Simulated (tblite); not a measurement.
# Geometry relaxation of C10H14Cl2SSi (part 3 of 3)

C10H14Cl2SSi, SMILES CCCCS[Si](Cl)(Cl)c1ccccc1; GFN2-xTB geometry optimisation, gas phase (tblite 0.8.0). 

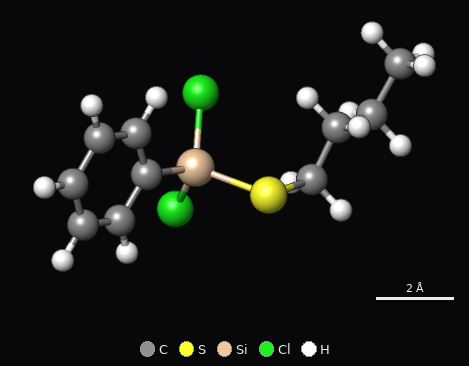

Fig. 1: The input geometry (ball-and-stick view, seen at a tilt).

Results in brief

```json
{"quantity": "outcome", "value": "converged"}
{"quantity": "total energy", "value": "−1162.5064 eV"}
{"quantity": "wall time", "value": "5.4 s (CPU time 11 s)"}
{"quantity": "peak memory", "value": "0.19 GiB"}
```

Hardware used: 2 threads of Intel Xeon Platinum 8488C. Shared host.
